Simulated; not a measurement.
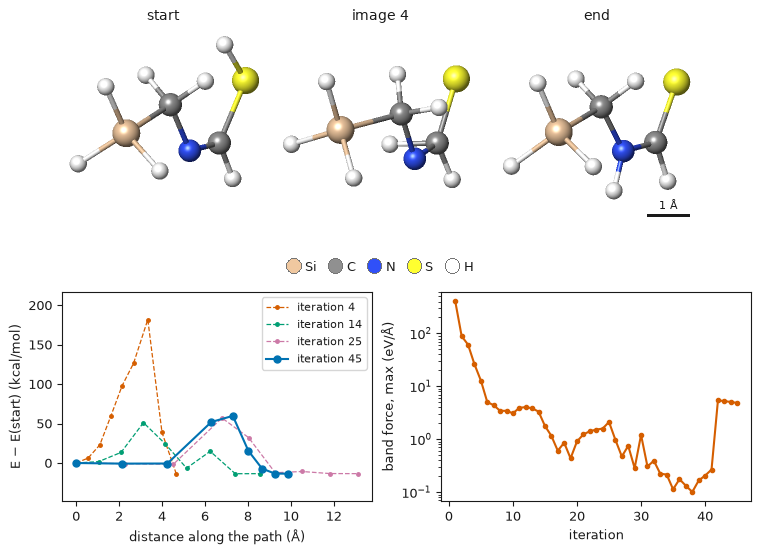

NEB run on C2H7NSSi. Images are numbered from 0 (start) to 8 (end). The plot follows the band through its iterations. Style: ball-and-stick. Shown from a free direction.

Method: UKS B3LYP/6-31G* in the program. Settings: 7 movable images; climbing image; force threshold 0.05 eV/Å; iteration limit 45; starting path through a guess of the saddle point.

### Did the band converge, and can the barrier be trusted?

The result isn't final. The band hadn't converged when the run stopped after 45 iterations. The largest component of the band force went from 400 to 4.9 eV/Å. The barrier read from it is provisional: over the last two iterations the highest image moved from 56.6 kcal/mol to 59.8 kcal/mol. The first iteration put the highest image at 1586.0 kcal/mol. The energy climbs by 59.8 kcal/mol to image 4 and then falls by 73.3 kcal/mol, so the end point sits at −13.5 kcal/mol.

The run took 26 min on 2 threads of Arm Neoverse V1, on a shared host, peak memory 0.32 GiB.
